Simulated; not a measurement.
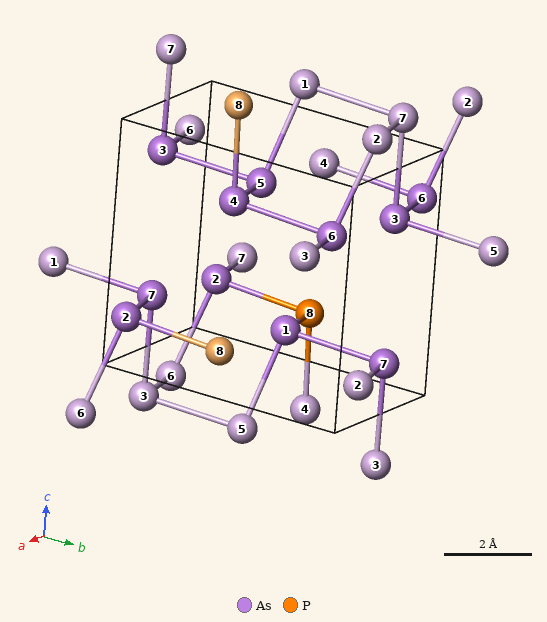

*The starting structure (ball-and-stick view of the cell of the calculation, set on other vectors, seen slightly off an axis; neighbours outside the cell are drawn fainter; atoms are numbered from 1 in the order of the input).*

Near neighbours in the crystal (not all of them lie inside the picture): As has 2 As at 2.49 to 2.52 Å and 1 P at 2.36 to 2.39 Å; As has 3 As at 2.48 to 2.52 Å; P has 3 As at 2.36 to 2.39 Å.

Run report: As₇P, geometry relaxation (part 1 of 2)

The run: geometry relaxation of As₇P (P1, 8 atoms in the cell). Method and program: DFT PBE+D3(BJ), scalar-relativistic, plane waves, PAW, no spin polarisation.

The structure was built on a prototype by a generator; it need not be a known phase. Figures and captions count atoms from 1; the log counts them from 0 in places.

The input
```yaml
crystal:
  lattice:
    - [3.6850792078, -0.0014335388, -4.2896668516]
    - [3.6841429747, -0.0037877189, 4.2889578517]
    - [-1.8381791137, -5.3807107169, 0.0015862209]
  atoms:
    - { symbol: As, position: [0.4181498266, 0.4830962527, 0.7720414793] }
    - { symbol: As, position: [0.9043513455, 0.9686911419, 0.7742457917] }
    - { symbol: As, position: [0.030497106, 0.5820393199, 0.2257745568] }
    - { symbol: As, position: [0.5283625641, 0.0785110427, 0.2157472115] }
    - { symbol: As, position: [0.5836411234, 0.5261410496, 0.2248892605] }
    - { symbol: As, position: [0.0866967059, 0.0284493106, 0.2272575033] }
    - { symbol: As, position: [0.9681957583, 0.4185960249, 0.7729085482] }
    - { symbol: P, position: [0.4801055702, 0.9144758578, 0.7871356486] }
basis:
  ecutwfc: 420
kpoints:
  mp_grid: { grid: [8, 8, 8] }
hamiltonian:
  xc: pbe
  dispersion: d3bj
scf:
  occupations: { method: gaussian, width: 0.02 }
output:
  forces: true
  stress: true
  eigenvalues: true
relax:
  adjacent_minimum: "off"
  f_tol: 0.005
  max_steps: 80
  cell: { stress_tol: 0.05 }
```

Run as:
```bash
dft run input.yaml --threads 2 --pin off --max-ram 5120MiB --backend cpu --events-out ev --progress --plain --runs-dir out
```

What the program printed
```
Engine: dft, aarch64-unknown-linux-gnu
Pseudopotentials: kind: paw
Pseudopotential: As, paw, valence charge 15, recommended cutoff 420 eV (normal), As.paw
Pseudopotential: P, paw, valence charge 5, recommended cutoff 420 eV (normal), P.paw
Functional definition: PBE
  parameter kappa = 0.804
  parameter beta = 0.06672455060314922
  exchange = pbe_x(kappa = kappa, mu = beta*pi^2/3)
  correlation = pbe_c(beta = beta)
Crystal: 8 atoms, lattice volume = 170.119 Å³
Basis set: ecut = 420 eV, 3333 PW (Γ), exchange–correlation on 80×80×80 points (8 copies of the dense FFT grid, shifted against one another)
Bands: 66, of which v1, the nominal top of the filled ones, is band 55 counted from 1 (54 counted from 0)
Symmetry: 1 space group operations
Space group: P1 (ITA 1), of the structure as read, at distance tolerance 5.5e-5 Å
k-points: 260 of 512 (time reversal used)
Non-local potential: As, projectors of the file, l = 0: 2, l = 1: 2, l = 2: 3, l = 3: 1
Non-local potential: P, projectors of the file, l = 0: 2, l = 1: 2, l = 2: 2
PAW form: soft (Blöchl's): semilocal exchange-correlation on the pseudo side does not see the compensation charge
PAW one-centre angular grid: As, 590 points (default); XC on 64 Gauss nodes
PAW one-centre angular grid: P, 110 points (default); XC on 64 Gauss nodes
Initial density: superposition of atomic densities (neutral atoms: chi_scale 0, normalization atom), corrected by the library's trained network
Initial wavefunctions: pseudopotential atomic-orbital guess
Functional: x = pbe(κ = 0.804, μ = 0.2195149727645171), c = pbe(β = 0.06672455060314922)
SCF iter   1: F=—  HF=-34751.509005 eV  |F-HF|=—  |Δ(HF+E_count)|=         —  Δρ=1.63e-3  dr2=6.85e-3  ethr=1.77e-3  ⟨swp⟩=6.9  Hψ=66783  notcnv=0  defer=8
preconditioner: auto → Kerker (q_TF=auto, 2.537 Å⁻¹)  [metal: Δε(μ)=0.009 eV  Ē_g=9.089 eV  σ=0.020 eV  W_gap=0.24  n_scr=50 (ndim 8)  ℏωp=18.0 eV  f_vac=0.000  D(μ)=1.36/eV (n_scr^D=6)]
SCF iter   2: F=—  HF=-34751.506092 eV  |F-HF|=—  |Δ(HF+E_count)|=   2.91e-3  Δρ=1.07e-3  dr2=3.58e-3  ethr=6.23e-6  ⟨swp⟩=2.8  Hψ=35850  notcnv=0  defer=839
SCF iter   3: F=—  HF=-34751.506203 eV  |F-HF|=—  |Δ(HF+E_count)|=   1.11e-4  Δρ=3.85e-4  dr2=7.53e-4  ethr=3.26e-6  ⟨swp⟩=2.0  Hψ=31897  notcnv=0  defer=839
SCF iter   4: F=—  HF=-34751.505911 eV  |F-HF|=—  |Δ(HF+E_count)|=   2.93e-4  Δρ=2.44e-4  dr2=1.13e-4  ethr=6.85e-7  ⟨swp⟩=2.0  Hψ=30261  notcnv=0  defer=839
SCF iter   5: F=—  HF=-34751.505903 eV  |F-HF|=—  |Δ(HF+E_count)|=   7.70e-6  Δρ=6.98e-5  dr2=1.90e-5  ethr=1.03e-7  ⟨swp⟩=2.0  Hψ=30261  notcnv=0  defer=839
SCF iter   6: F=—  HF=-34751.505890 eV  |F-HF|=—  |Δ(HF+E_count)|=   1.26e-5  Δρ=3.29e-5  dr2=2.61e-6  ethr=1.72e-8  ⟨swp⟩=2.0  Hψ=30262  notcnv=0  defer=839
SCF iter   7: F=—  HF=-34751.505889 eV  |F-HF|=—  |Δ(HF+E_count)|=   1.16e-6  Δρ=1.05e-5  dr2=2.74e-7  ethr=2.38e-9  ⟨swp⟩=2.0  Hψ=30261  notcnv=0  defer=839
SCF iter   8: F=-34751.505889 eV  HF=-34751.505889 eV  |F-HF|=2.42e-8  |Δ(HF+E_count)|=   2.17e-7  Δρ=4.54e-6  dr2=4.72e-8  ethr=9.09e-11  ⟨swp⟩=10.0  Hψ=79854  notcnv=0
SCF 1 converged in 8 iterations: F = -34751.505889 eV  dr2 = 4.72e-8
  greatest PAW one-centre occupation: 0.999 electrons in one spin orbital (limit 2), on the As atom at site 2 (counted from 0), in its partial waves of l = 2
relax step   1: F+E_penalty+E_count = -34751.50588880 eV  Δ(F+E_penalty+E_count) = +0.000e0 eV  max|allowed force component| = 3.734e-2 eV/Å  Δτ_max = 0.0000 Å  P = +0.127 GPa  Ω = 170.119 Å³  (8 SCF iters, dr2 threshold 1.00e-7 eV, accepted)
Crystal: 8 atoms, lattice volume = 169.942 Å³
Basis set: ecut = 420 eV, 3321 PW (Γ), exchange–correlation on 80×80×80 points (8 copies of the dense FFT grid, shifted against one another)
Initial density: handed on by an earlier stage of this run
Initial wavefunctions: those handed on with the density
iter 1 solved again at ethr=1.90e-7 eV; its pass at ethr=3.10e-3 eV (dr2=2.09e-4 eV) is discarded
SCF iter   1: F=—  HF=-34751.506445 eV  |F-HF|=—  |Δ(HF+E_count)|=         —  Δρ=4.63e-4  dr2=2.12e-4  ethr=1.90e-7  ⟨swp⟩=3.1  Hψ=76770  notcnv=0
preconditioner: auto → Kerker (q_TF=auto, 2.538 Å⁻¹)  [metal: Δε(μ)=0.008 eV  Ē_g=9.077 eV  σ=0.020 eV  W_gap=0.22  n_scr=50 (ndim 8)  ℏωp=18.0 eV  f_vac=0.000  D(μ)=1.48/eV (n_scr^D=6)]
SCF iter   2: F=—  HF=-34751.506444 eV  |F-HF|=—  |Δ(HF+E_count)|=   8.54e-7  Δρ=2.75e-4  dr2=8.59e-5  ethr=1.90e-7  ⟨swp⟩=1.0  Hψ=17174  notcnv=0
SCF iter   3: F=—  HF=-34751.506442 eV  |F-HF|=—  |Δ(HF+E_count)|=   1.94e-6  Δρ=4.03e-5  dr2=4.69e-6  ethr=7.81e-8  ⟨swp⟩=3.0  Hψ=32121  notcnv=0
SCF iter   4: F=—  HF=-34751.506440 eV  |F-HF|=—  |Δ(HF+E_count)|=   2.15e-6  Δρ=2.72e-5  dr2=1.54e-6  ethr=4.27e-9  ⟨swp⟩=2.0  Hψ=31759  notcnv=0
SCF iter   5: F=—  HF=-34751.506440 eV  |F-HF|=—  |Δ(HF+E_count)|=   1.28e-7  Δρ=6.05e-6  dr2=1.04e-7  ethr=1.40e-9  ⟨swp⟩=2.0  Hψ=21425  notcnv=0
SCF iter   6: F=-34751.506440 eV  HF=-34751.506440 eV  |F-HF|=1.01e-8  |Δ(HF+E_count)|=   1.49e-8  Δρ=1.85e-6  dr2=1.37e-8  ethr=8.50e-11  ⟨swp⟩=5.3  Hψ=65525  notcnv=0
SCF 2 converged in 6 iterations: F = -34751.506440 eV  dr2 = 1.37e-8
  greatest PAW one-centre occupation: 0.999 electrons in one spin orbital (limit 2), on the As atom at site 4 (counted from 0), in its partial waves of l = 2
relax step   2: F+E_penalty+E_count = -34751.50643998 eV  Δ(F+E_penalty+E_count) = -5.512e-4 eV  max|allowed force component| = 2.092e-2 eV/Å  Δτ_max = 0.0089 Å  P = -0.003 GPa  Ω = 169.942 Å³  energy of the carried Pulay correction = +2.574e-5 eV  (6 SCF iters, dr2 threshold 9.35e-8 eV, accepted)
Crystal: 8 atoms, lattice volume = 170.237 Å³
Basis set: ecut = 420 eV, 3329 PW (Γ), exchange–correlation on 80×80×80 points (8 copies of the dense FFT grid, shifted against one another)
iter 1 solved again at ethr=5.58e-8 eV; its pass at ethr=3.10e-3 eV (dr2=6.14e-5 eV) is discarded
SCF iter   1: F=—  HF=-34751.506592 eV  |F-HF|=—  |Δ(HF+E_count)|=         —  Δρ=2.47e-4  dr2=6.32e-5  ethr=5.58e-8  ⟨swp⟩=3.1  Hψ=74295  notcnv=0
preconditioner: auto → Kerker (q_TF=auto, 2.537 Å⁻¹)  [metal: Δε(μ)=0.005 eV  Ē_g=9.075 eV  σ=0.020 eV  W_gap=0.15  n_scr=50 (ndim 8)  ℏωp=18.0 eV  f_vac=0.000  D(μ)=1.33/eV (n_scr^D=6)]
SCF iter   2: F=—  HF=-34751.506593 eV  |F-HF|=—  |Δ(HF+E_count)|=   6.15e-7  Δρ=1.47e-4  dr2=2.63e-5  ethr=5.58e-8  ⟨swp⟩=1.0  Hψ=17160  notcnv=0
SCF iter   3: F=—  HF=-34751.506589 eV  |F-HF|=—  |Δ(HF+E_count)|=   3.77e-6  Δρ=1.94e-5  dr2=9.58e-7  ethr=2.39e-8  ⟨swp⟩=2.0  Hψ=20547  notcnv=0
SCF iter   4: F=—  HF=-34751.506589 eV  |F-HF|=—  |Δ(HF+E_count)|=   1.46e-8  Δρ=8.68e-6  dr2=2.34e-7  ethr=8.71e-10  ⟨swp⟩=2.0  Hψ=31482  notcnv=0
SCF iter   5: F=—  HF=-34751.506589 eV  |F-HF|=—  |Δ(HF+E_count)|=   5.75e-8  Δρ=3.69e-6  dr2=4.30e-8  ethr=2.13e-10  ⟨swp⟩=2.0  Hψ=31578  notcnv=0
SCF iter   6: F=-34751.506589 eV  HF=-34751.506589 eV  |F-HF|=6.77e-10  |Δ(HF+E_count)|=   7.64e-9  Δρ=1.06e-6  dr2=3.69e-9  ethr=2.49e-11  ⟨swp⟩=6.3  Hψ=61646  notcnv=0
SCF 3 converged in 6 iterations: F = -34751.506589 eV  dr2 = 3.69e-9
relax step   3: F+E_penalty+E_count = -34751.50658919 eV  Δ(F+E_penalty+E_count) = -1.492e-4 eV  max|allowed force component| = 1.198e-2 eV/Å  Δτ_max = 0.0051 Å  P = -0.037 GPa  Ω = 170.237 Å³  energy of the carried Pulay correction = -1.708e-5 eV  (6 SCF iters, dr2 threshold 2.74e-8 eV, accepted)
Crystal: 8 atoms, lattice volume = 170.086 Å³
Basis set: ecut = 420 eV, 3327 PW (Γ), exchange–correlation on 80×80×80 points (8 copies of the dense FFT grid, shifted against one another)
iter 1 solved again at ethr=1.84e-8 eV; its pass at ethr=3.10e-3 eV (dr2=2.02e-5 eV) is discarded
SCF iter   1: F=—  HF=-34751.506687 eV  |F-HF|=—  |Δ(HF+E_count)|=         —  Δρ=1.44e-4  dr2=2.16e-5  ethr=1.84e-8  ⟨swp⟩=3.1  Hψ=71827  notcnv=0
preconditioner: auto → Kerker (q_TF=auto, 2.537 Å⁻¹)  [metal: Δε(μ)=0.011 eV  Ē_g=9.079 eV  σ=0.020 eV  W_gap=0.28  n_scr=50 (ndim 8)  ℏωp=18.0 eV  f_vac=0.000  D(μ)=1.10/eV (n_scr^D=0)]
SCF iter   2: F=—  HF=-34751.506687 eV  |F-HF|=—  |Δ(HF+E_count)|=   7.57e-7  Δρ=8.71e-5  dr2=8.76e-6  ethr=1.84e-8  ⟨swp⟩=1.0  Hψ=17162  notcnv=0
SCF iter   3: F=—  HF=-34751.506686 eV  |F-HF|=—  |Δ(HF+E_count)|=   1.11e-6  Δρ=1.08e-5  dr2=2.32e-7  ethr=7.96e-9  ⟨swp⟩=2.0  Hψ=20698  notcnv=0
SCF iter   4: F=—  HF=-34751.506686 eV  |F-HF|=—  |Δ(HF+E_count)|=   6.84e-8  Δρ=3.43e-6  dr2=3.06e-8  ethr=2.11e-10  ⟨swp⟩=2.0  Hψ=31794  notcnv=0
SCF iter   5: F=-34751.506686 eV  HF=-34751.506686 eV  |F-HF|=3.13e-10  |Δ(HF+E_count)|=   8.83e-9  Δρ=1.79e-6  dr2=8.83e-9  ethr=9.36e-12  ⟨swp⟩=7.2  Hψ=74188  notcnv=0
SCF 4 converged in 5 iterations: F = -34751.506686 eV  dr2 = 8.83e-9
relax step   4: F+E_penalty+E_count = -34751.50668644 eV  Δ(F+E_penalty+E_count) = -9.725e-5 eV  max|allowed force component| = 5.135e-3 eV/Å  Δτ_max = 0.0032 Å  P = +0.001 GPa  Ω = 170.086 Å³  energy of the carried Pulay correction = +4.930e-6 eV  (5 SCF iters, dr2 threshold 1.03e-8 eV, accepted)
Crystal: 8 atoms, lattice volume = 170.043 Å³
iter 1 solved again at ethr=1.18e-8 eV; its pass at ethr=3.10e-3 eV (dr2=1.30e-5 eV) is discarded
SCF iter   1: F=—  HF=-34751.506719 eV  |F-HF|=—  |Δ(HF+E_count)|=         —  Δρ=1.23e-4  dr2=1.37e-5  ethr=1.18e-8  ⟨swp⟩=3.1  Hψ=70862  notcnv=0
preconditioner: auto → Kerker (q_TF=auto, 2.537 Å⁻¹)  [metal: Δε(μ)=0.012 eV  Ē_g=9.079 eV  σ=0.020 eV  W_gap=0.31  n_scr=50 (ndim 8)  ℏωp=18.0 eV  f_vac=0.000  D(μ)=1.07/eV (n_scr^D=0)]
SCF iter   2: F=—  HF=-34751.506721 eV  |F-HF|=—  |Δ(HF+E_count)|=   1.74e-6  Δρ=7.41e-5  dr2=5.57e-6  ethr=1.18e-8  ⟨swp⟩=1.0  Hψ=17169  notcnv=0
SCF iter   3: F=—  HF=-34751.506721 eV  |F-HF|=—  |Δ(HF+E_count)|=   5.24e-7  Δρ=9.47e-6  dr2=1.69e-7  ethr=5.06e-9  ⟨swp⟩=2.2  Hψ=20575  notcnv=0
SCF iter   4: F=—  HF=-34751.506721 eV  |F-HF|=—  |Δ(HF+E_count)|=   4.05e-8  Δρ=3.99e-6  dr2=3.69e-8  ethr=1.54e-10  ⟨swp⟩=2.0  Hψ=32004  notcnv=0
SCF iter   5: F=—  HF=-34751.506721 eV  |F-HF|=—  |Δ(HF+E_count)|=   9.79e-9  Δρ=1.70e-6  dr2=6.52e-9  ethr=3.36e-11  ⟨swp⟩=2.0  Hψ=31712  notcnv=0
SCF iter   6: F=-34751.506721 eV  HF=-34751.506721 eV  |F-HF|=1.16e-10  |Δ(HF+E_count)|=   3.16e-9  Δρ=4.17e-7  dr2=5.29e-10  ethr=1.50e-12  ⟨swp⟩=7.0  Hψ=64851  notcnv=0
SCF 5 converged in 6 iterations: F = -34751.506721 eV  dr2 = 5.29e-10
relax step   5: F+E_penalty+E_count = -34751.50672064 eV  Δ(F+E_penalty+E_count) = -3.420e-5 eV  max|allowed force component| = 3.923e-3 eV/Å  Δτ_max = 0.0021 Å  P = +0.000 GPa  Ω = 170.043 Å³  energy of the carried Pulay correction = +1.105e-5 eV  (6 SCF iters, dr2 threshold 1.65e-9 eV, accepted)
Initial wavefunctions: pseudopotential atomic-orbital guess (no wavefunctions were taken with the density)
iter 1 solved again at ethr=4.30e-8 eV; its pass at ethr=3.10e-3 eV (dr2=4.73e-5 eV) is discarded
SCF iter   1: F=—  HF=-34751.506708 eV  |F-HF|=—  |Δ(HF+E_count)|=         —  Δρ=4.35e-6  dr2=2.31e-9  ethr=4.30e-8  ⟨swp⟩=4.4  Hψ=107913  notcnv=0  defer=1
eigensolver tolerance schedule: the retry pair's looser diagonalisation over-reported the residual by 20462.70 of it (diagonalisation noise at 0.40 of the residual, at the tolerance the schedule requests for it); recorded, not acted on — ethr = c·dr2/N_el stays at c = 1.0e-1
SCF iter   2: F=—  HF=-34751.506710 eV  |F-HF|=—  |Δ(HF+E_count)|=   1.60e-6  Δρ=2.23e-6  dr2=7.32e-10  ethr=2.10e-12  ⟨swp⟩=4.0  Hψ=48011  notcnv=0
SCF iter   3: F=—  HF=-34751.506710 eV  |F-HF|=—  |Δ(HF+E_count)|=   6.20e-8  Δρ=6.85e-7  dr2=1.75e-10  ethr=1.00e-12  ⟨swp⟩=3.0  Hψ=31728  notcnv=0
SCF iter   4: F=-34751.506710 eV  HF=-34751.506710 eV  |F-HF|=0.00e0  |Δ(HF+E_count)|=   5.79e-9  Δρ=1.13e-7  dr2=4.72e-11  ethr=1.00e-12  ⟨swp⟩=5.9  Hψ=66511  notcnv=0
SCF 6 converged in 4 iterations: F = -34751.506710 eV  dr2 = 4.72e-11
  greatest PAW one-centre occupation: 0.999 electrons in one spin orbital (limit 2), on the As atom at site 0 (counted from 0), in its partial waves of l = 2
relax step   6: F+E_penalty+E_count = -34751.50671009 eV  Δ(F+E_penalty+E_count) = +1.055e-5 eV  max|allowed force component| = 3.922e-3 eV/Å  Δτ_max = 0.0000 Å  P = +0.000 GPa  Ω = 170.043 Å³  stress off target by 1.01e-2 GPa  SCF on the basis re-selected at this cell (its energy is not comparable with the rows above)  (4 SCF iters)
```

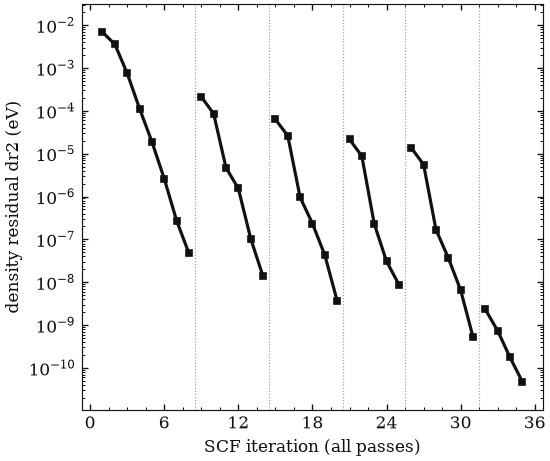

*Convergence of the self-consistent field: density residual dr2 against the SCF iteration. The dotted lines part the SCF passes of the relaxation: geometry steps, rejected trials and re-solves on a re-selected basis.*

The 6 passes take 4 to 8 iterations each, 35 in all.

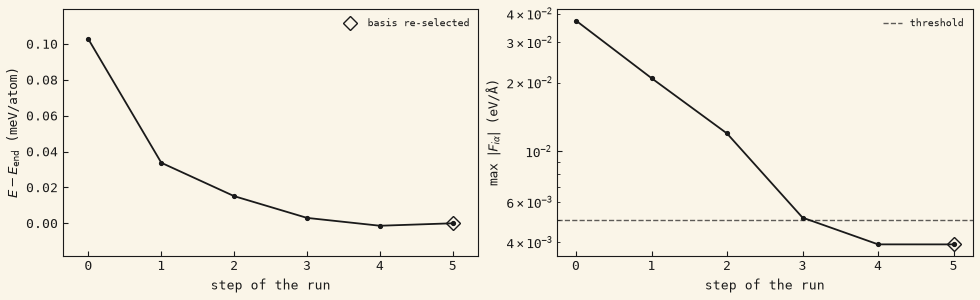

*Progress of the relaxation, step by step (the first geometry is step 0 here and step 1 in the log).*

Over 4 geometry steps the energy falls by 0.1 meV per atom. Largest force component: 0.037 eV/Å at the start, 0.0039 eV/Å at the end. The pressure goes from 0.13 to 0.00 GPa. As4 moves most relative to the cell: 0.015 Å. Largest moves by element: As 0.015 Å, P 0.008 Å. A last SCF at the same geometry on a re-selected plane-wave basis shifts the energy by +0.0 meV per atom. (Atoms are counted from 1 in the order of the input.)

A run of the PBE+D3(BJ) cell relaxation behind this (8 atoms in its input) took 31 min of wall time on 2 threads of Arm Neoverse N1, with a peak memory of 1.9 GiB. The host was shared, and the program was a development build.
